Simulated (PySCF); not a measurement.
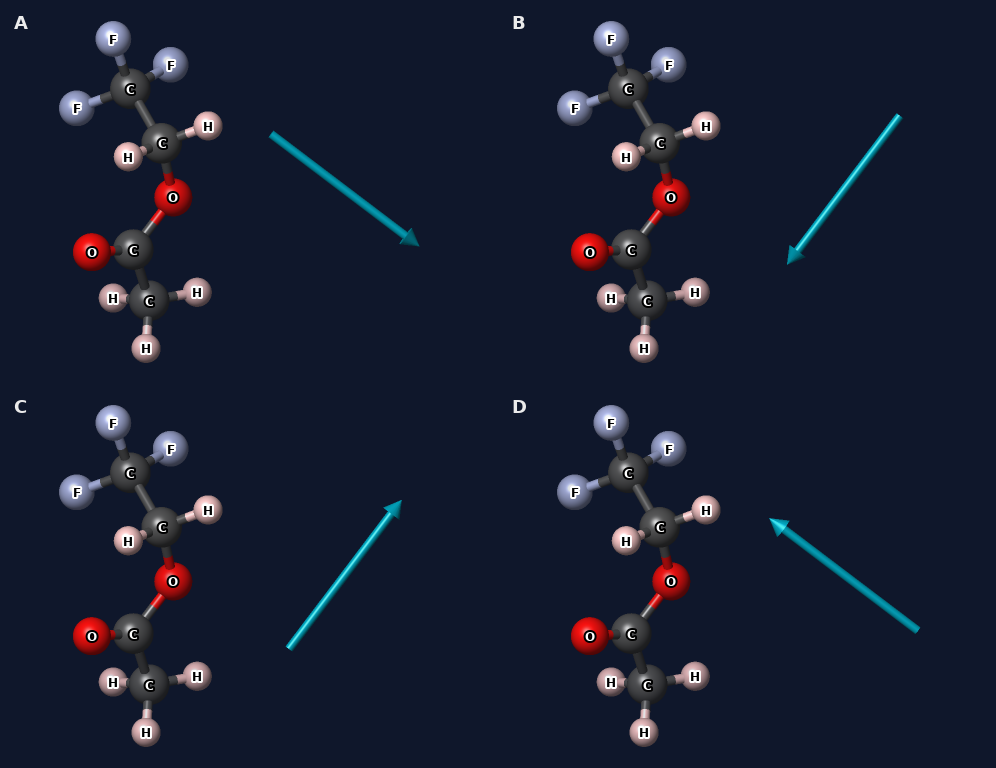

The same molecule four times, each with an arrow. The computed structure is the end point of a GFN2-xTB optimisation. No frequency run is at hand to confirm it as a minimum. Level of theory: ωB97X-D/def2-SVPD, gas phase (PySCF 2.14.0).

> Which arrow points along the dipole moment, from the negative to the positive end?

A. The dipole moment is 2.55 D.

Run time: the TDDFT wB97X-D/def2-SVPD run behind this (14 atoms in its input) took 93 s of wall time on one thread (processor not recorded).
